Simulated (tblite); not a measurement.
Run report: C$_{4}$H$_{10}$BNO$_{2}$, saddle-point search

C$_{4}$H$_{10}$BNO$_{2}$, SMILES CCOB(C)NC=O, computed with GFN2-xTB saddle search (eigenvector following) and harmonic vibrations, gas phase (tblite 0.8.0).

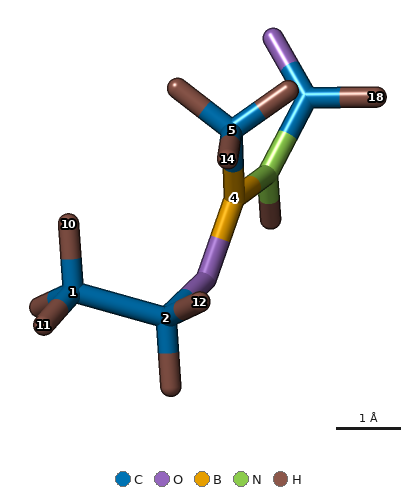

Figure 1. The starting structure (stick view, seen at a tilt; atoms are numbered from 1 in the order of the input).

The input:
```
{"job": {"xc": "GFN2-xTB", "basis": "xTB", "kind": "saddle"}, "charge": 0, "multiplicity": 1}
C     -0.330589     3.382510    -3.040818
C     -0.632487     3.320695    -1.546881
O      0.017940     2.238205    -0.922748
B      1.326248     2.216210    -0.569235
C      2.392042     3.391697    -0.730379
N      1.751474     0.973988    -0.030692
C      2.996944     0.648840     0.519506
O      3.894864     0.123724    -0.064904
H     -0.611013     2.445872    -3.515947
H      0.731414     3.548335    -3.201339
H     -0.890621     4.193575    -3.498430
H     -0.346657     4.266421    -1.070182
H     -1.705304     3.163285    -1.389400
H      1.936842     4.376327    -0.801698
H      3.082221     3.406686     0.109270
H      2.990862     3.248505    -1.628514
H      1.049534     0.259955     0.097184
H      3.088738     0.926642     1.593087
```

The first line tells a small driver script what to run in tblite; the rest is the geometry in Å.

Hardware: 1 CPU thread, shared host.

Launched with:
```bash
OMP_NUM_THREADS=1 python <driver script> task.json out
```

Output:
```
step      E/eV     max force
  0    -707.34662   0.1870
  1    -707.35541   0.3194
  2    -707.35234   0.1141
  3    -707.35628   0.1635
  4    -707.35708   0.0920
  5    -707.35731   0.0535
  6    -707.35703   0.0953
  7    -707.35741   0.0037
lowest wavenumbers (cm-1): -475.7 44.3 62.5 71.9 112.0 124.5
```

Trajectory as extended XYZ (Å, eV, eV/Å), 8 frames, from step=0 to step=7:
```
18
Properties=species:S:1:pos:R:3:forces:R:3 step=0 energy=-707.34662
C    -0.3306    3.3825   -3.0408    0.0010   0.0010   0.0010
C    -0.6325    3.3207   -1.5469    0.0000  -0.0050  -0.0140
O     0.0179    2.2382   -0.9227   -0.0140   0.0170   0.0440
B     1.3262    2.2162   -0.5692    0.0610  -0.0850  -0.1550
C     2.3920    3.3917   -0.7304   -0.0300   0.0130   0.0240
N     1.7515    0.9740   -0.0307   -0.0600   0.0970   0.1280
C     2.9969    0.6488    0.5195    0.0310  -0.0560  -0.0560
O     3.8949    0.1237   -0.0649   -0.0670   0.0470   0.0170
H    -0.6110    2.4459   -3.5159    0.0040   0.0020   0.0050
H     0.7314    3.5483   -3.2013   -0.0030  -0.0060   0.0020
H    -0.8906    4.1936   -3.4984   -0.0020   0.0020   0.0000
H    -0.3467    4.2664   -1.0702    0.0010   0.0060   0.0030
H    -1.7053    3.1633   -1.3894   -0.0030   0.0000   0.0010
H     1.9368    4.3763   -0.8017   -0.0040   0.0140  -0.0060
H     3.0822    3.4067    0.1093    0.0380   0.0020  -0.0040
H     2.9909    3.2485   -1.6285   -0.0140  -0.0200   0.0350
H     1.0495    0.2600    0.0972    0.0250  -0.0340  -0.0670
H     3.0887    0.9266    1.5931    0.0370   0.0050   0.0410
18
Properties=species:S:1:pos:R:3:forces:R:3 step=1 energy=-707.35541
C    -0.3226    3.3723   -3.0448    0.0000   0.0010   0.0020
C    -0.6348    3.3247   -1.5525   -0.0010   0.0000  -0.0050
O     0.0091    2.2463   -0.9146    0.0090   0.0050   0.0140
B     1.3163    2.2247   -0.5546    0.0100  -0.0240  -0.0470
C     2.3854    3.3971   -0.7152    0.0040   0.0220  -0.0040
N     1.7268    1.0027    0.0360    0.0430  -0.0630   0.0830
C     3.0003    0.6475    0.5037    0.1220  -0.0820  -0.1220
O     3.8673    0.1541   -0.1561   -0.2360   0.1370   0.1660
H    -0.6042    2.4328   -3.5135    0.0010   0.0010   0.0020
H     0.7414    3.5308   -3.1994   -0.0020  -0.0010   0.0010
H    -0.8755    4.1821   -3.5135    0.0010  -0.0020   0.0020
H    -0.3503    4.2742   -1.0820    0.0010   0.0000   0.0000
H    -1.7091    3.1710   -1.4005    0.0000   0.0000   0.0000
H     1.9345    4.3804   -0.8328    0.0160  -0.0240   0.0020
H     3.0524    3.4375    0.1435   -0.0030   0.0020  -0.0230
H     3.0118    3.2219   -1.5894   -0.0220   0.0020   0.0390
H     1.0431    0.2612    0.1066    0.0570   0.0470  -0.0250
H     3.1505    0.8702    1.5870    0.0000  -0.0200  -0.0830
18
Properties=species:S:1:pos:R:3:forces:R:3 step=2 energy=-707.35234
C    -0.3296    3.3784   -3.0435    0.0010   0.0000   0.0000
C    -0.6324    3.3219   -1.5497    0.0000  -0.0030  -0.0080
O     0.0162    2.2403   -0.9223   -0.0100   0.0090   0.0250
B     1.3242    2.2179   -0.5674    0.0360  -0.0490  -0.0840
C     2.3905    3.3934   -0.7241   -0.0200   0.0020   0.0170
N     1.7416    0.9859   -0.0019   -0.0510   0.0770   0.0670
C     2.9974    0.6492    0.5146   -0.0060  -0.0190  -0.0040
O     3.8836    0.1403   -0.0995    0.0070   0.0040  -0.0300
H    -0.6137    2.4416   -3.5160    0.0030   0.0010   0.0020
H     0.7333    3.5388   -3.2036   -0.0010  -0.0030   0.0000
H    -0.8857    4.1907   -3.5039   -0.0020   0.0020  -0.0010
H    -0.3452    4.2686   -1.0756    0.0000   0.0040   0.0010
H    -1.7055    3.1667   -1.3919   -0.0020   0.0000   0.0000
H     1.9364    4.3771   -0.8107   -0.0060   0.0160  -0.0050
H     3.0711    3.4161    0.1232    0.0260   0.0010   0.0020
H     3.0012    3.2413   -1.6121   -0.0050  -0.0160   0.0120
H     1.0476    0.2608    0.1004    0.0060  -0.0320  -0.0400
H     3.1113    0.9024    1.5919    0.0240   0.0040   0.0450
18
Properties=species:S:1:pos:R:3:forces:R:3 step=3 energy=-707.35628
C    -0.3256    3.3726   -3.0473    0.0010   0.0000   0.0010
C    -0.6327    3.3237   -1.5540    0.0000   0.0000  -0.0040
O     0.0121    2.2440   -0.9193    0.0050   0.0040   0.0120
B     1.3182    2.2230   -0.5564    0.0090  -0.0180  -0.0360
C     2.3866    3.3964   -0.7144   -0.0080   0.0060   0.0040
N     1.7273    1.0027    0.0388    0.0050  -0.0310   0.0530
C     2.9991    0.6491    0.5080    0.0640  -0.0440  -0.0660
O     3.8672    0.1587   -0.1498   -0.1230   0.0710   0.0810
H    -0.6116    2.4348   -3.5165    0.0020   0.0010   0.0010
H     0.7384    3.5284   -3.2052   -0.0010  -0.0010   0.0010
H    -0.8776    4.1849   -3.5125    0.0000  -0.0010   0.0000
H    -0.3454    4.2723   -1.0836    0.0000   0.0010   0.0000
H    -1.7066    3.1712   -1.3986   -0.0010   0.0000   0.0000
H     1.9357    4.3803   -0.8189    0.0010   0.0000  -0.0010
H     3.0607    3.4285    0.1382    0.0080   0.0010  -0.0020
H     3.0052    3.2299   -1.5946   -0.0060  -0.0050   0.0110
H     1.0451    0.2601    0.1039    0.0380   0.0290  -0.0200
H     3.1465    0.8707    1.5903    0.0050  -0.0110  -0.0360
18
Properties=species:S:1:pos:R:3:forces:R:3 step=4 energy=-707.35708
C    -0.3167    3.3637   -3.0454   -0.0020   0.0020   0.0020
C    -0.6353    3.3271   -1.5540    0.0020  -0.0020  -0.0030
O     0.0052    2.2517   -0.9073   -0.0060   0.0050  -0.0030
B     1.3115    2.2292   -0.5464    0.0010   0.0030  -0.0080
C     2.3815    3.4009   -0.7045    0.0250   0.0220  -0.0120
N     1.7167    1.0130    0.0604    0.0840   0.0180   0.0230
C     3.0000    0.6472    0.4877    0.0250  -0.0230  -0.0210
O     3.8472    0.1655   -0.2017   -0.0720   0.0420   0.0390
H    -0.5991    2.4219   -3.5086   -0.0010   0.0010   0.0010
H     0.7487    3.5172   -3.1960   -0.0020   0.0010   0.0000
H    -0.8646    4.1722   -3.5223    0.0020  -0.0030   0.0030
H    -0.3512    4.2792   -1.0885    0.0010  -0.0020   0.0000
H    -1.7104    3.1759   -1.4052    0.0010  -0.0010   0.0000
H     1.9328    4.3825   -0.8457    0.0240  -0.0390   0.0050
H     3.0339    3.4546    0.1654   -0.0210   0.0020  -0.0370
H     3.0242    3.2112   -1.5642   -0.0260   0.0120   0.0410
H     1.0389    0.2688    0.1156   -0.0280  -0.0360  -0.0040
H     3.1792    0.8495    1.5684   -0.0070  -0.0040  -0.0260
18
Properties=species:S:1:pos:R:3:forces:R:3 step=5 energy=-707.35731
C    -0.3187    3.3597   -3.0474   -0.0010   0.0000   0.0000
C    -0.6333    3.3289   -1.5551    0.0010   0.0000  -0.0010
O     0.0062    2.2537   -0.9076    0.0030   0.0000  -0.0010
B     1.3120    2.2314   -0.5445   -0.0010   0.0040  -0.0030
C     2.3823    3.4031   -0.7008   -0.0100  -0.0080   0.0030
N     1.7166    1.0156    0.0639   -0.0170  -0.0430   0.0080
C     2.9986    0.6473    0.4891    0.0300  -0.0140  -0.0150
O     3.8465    0.1732   -0.2042   -0.0380   0.0240   0.0290
H    -0.6046    2.4166   -3.5064    0.0000   0.0030   0.0000
H     0.7465    3.5102   -3.2013   -0.0010   0.0010   0.0000
H    -0.8660    4.1675   -3.5257    0.0000  -0.0010   0.0010
H    -0.3452    4.2818   -1.0936    0.0000  -0.0020   0.0000
H    -1.7083    3.1811   -1.4026    0.0000   0.0000  -0.0010
H     1.9351    4.3848   -0.8318   -0.0090   0.0150  -0.0030
H     3.0402    3.4503    0.1631    0.0090  -0.0010   0.0140
H     3.0179    3.2197   -1.5645    0.0110  -0.0050  -0.0160
H     1.0405    0.2661    0.1058    0.0260   0.0320  -0.0010
H     3.1760    0.8404    1.5714   -0.0010  -0.0040  -0.0150
18
Properties=species:S:1:pos:R:3:forces:R:3 step=6 energy=-707.35703
C    -0.3218    3.3689   -3.0434   -0.0010   0.0000   0.0000
C    -0.6369    3.3262   -1.5516    0.0010   0.0010  -0.0010
O     0.0062    2.2493   -0.9101    0.0000   0.0010   0.0000
B     1.3119    2.2282   -0.5474    0.0010   0.0000  -0.0010
C     2.3846    3.3976   -0.7055    0.0500   0.0410  -0.0140
N     1.7167    1.0142    0.0653    0.0000   0.0000   0.0000
C     3.0012    0.6487    0.4852    0.0000   0.0000   0.0000
O     3.8457    0.1740   -0.2108   -0.0010   0.0000   0.0000
H    -0.6058    2.4292   -3.5101    0.0000   0.0010   0.0000
H     0.7433    3.5226   -3.1961   -0.0010   0.0000   0.0000
H    -0.8706    4.1795   -3.5154    0.0000  -0.0010   0.0000
H    -0.3530    4.2768   -1.0829    0.0000  -0.0010   0.0000
H    -1.7113    3.1729   -1.4009    0.0000   0.0000   0.0000
H     1.9422    4.3719   -0.9102    0.0450  -0.0720   0.0180
H     2.9954    3.4899    0.1927   -0.0420   0.0020  -0.0740
H     3.0687    3.1707   -1.5250   -0.0540   0.0290   0.0730
H     1.0420    0.2648    0.1086    0.0000   0.0000   0.0000
H     3.1840    0.8460    1.5653    0.0000   0.0000  -0.0010
18
Properties=species:S:1:pos:R:3:forces:R:3 step=7 energy=-707.35741
C    -0.3176    3.3658   -3.0466    0.0000   0.0000   0.0000
C    -0.6344    3.3253   -1.5551    0.0000   0.0000   0.0000
O     0.0071    2.2492   -0.9109    0.0000   0.0000   0.0000
B     1.3122    2.2283   -0.5457    0.0000   0.0000   0.0000
C     2.3826    3.3994   -0.7063   -0.0020  -0.0020   0.0010
N     1.7158    1.0150    0.0690    0.0000   0.0010   0.0000
C     2.9985    0.6491    0.4938    0.0000   0.0000   0.0000
O     3.8449    0.1725   -0.1987    0.0000   0.0000   0.0000
H    -0.5994    2.4247   -3.5119    0.0000   0.0010   0.0000
H     0.7472    3.5215   -3.1985    0.0000   0.0000   0.0000
H    -0.8674    4.1745   -3.5206    0.0000   0.0000   0.0000
H    -0.3502    4.2765   -1.0879    0.0000  -0.0010   0.0000
H    -1.7091    3.1731   -1.4056    0.0000   0.0000   0.0000
H     1.9351    4.3813   -0.8380   -0.0020   0.0030  -0.0010
H     3.0428    3.4477    0.1563    0.0020   0.0000   0.0030
H     3.0161    3.2140   -1.5716    0.0020  -0.0010  -0.0030
H     1.0406    0.2661    0.1119    0.0000   0.0000   0.0000
H     3.1777    0.8475    1.5742    0.0000   0.0000   0.0000
```

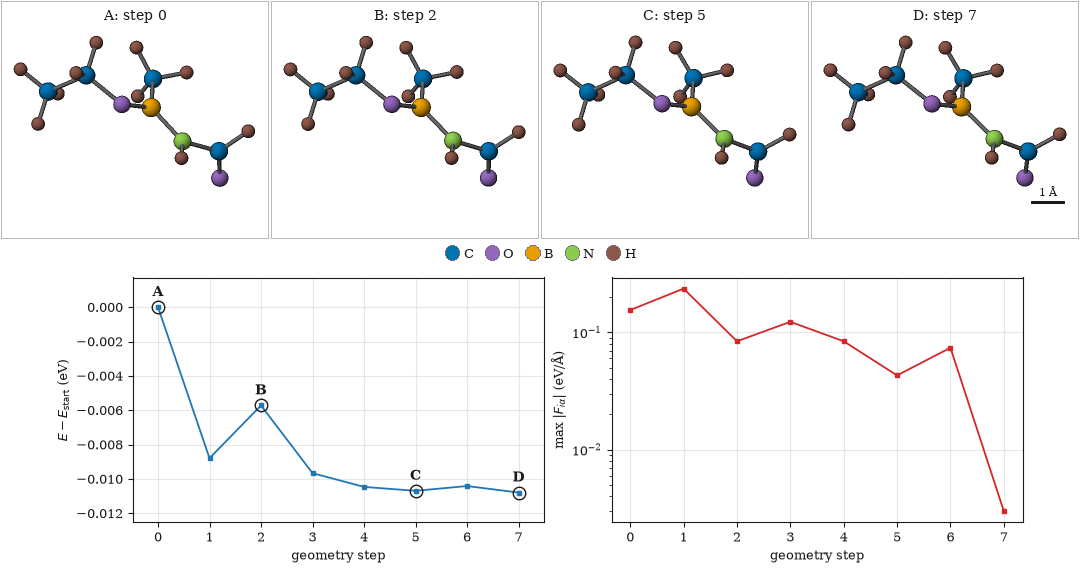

Figure 2. Frames of the saddle-point search (ball-and-stick view, seen at a tilt) above the curves, on which the letters mark them (steps are counted from 0).

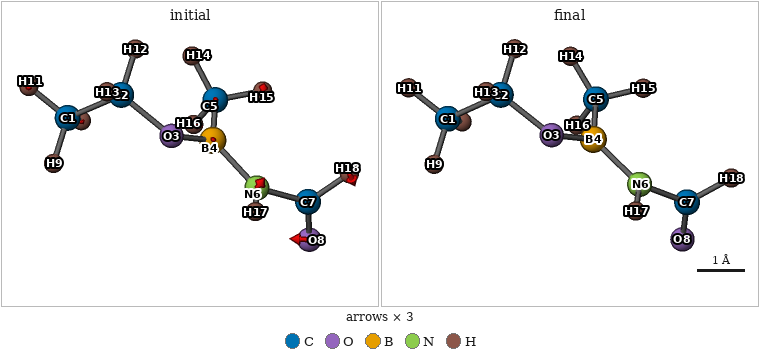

Figure 3. Before (left) and after (right) the saddle-point search, at one scale (ball-and-stick view, seen at a tilt). The red arrows give the displacements, magnified 3 times. The energy falls by 0.011 eV in 7 geometry steps. The largest force component goes from 0.15 to 0.003 eV/Å. The atom that moves furthest after the best rigid fit is O8 (0.15 Å). By element the largest moves are O 0.15 Å, H 0.12 Å, N 0.11 Å, B 0.03 Å, C 0.03 Å. (Atoms are counted from 1 in the order of the input.)

Results in brief:

| quantity | value |
| --- | --- |
| outcome | converged |
| total energy | −707.3574 eV |
| point group | C1 |
| wall time | 2.9 s |
| peak memory | 0.2 GiB |

Hardware: one thread of Arm Neoverse V2. The machine was shared with other jobs.
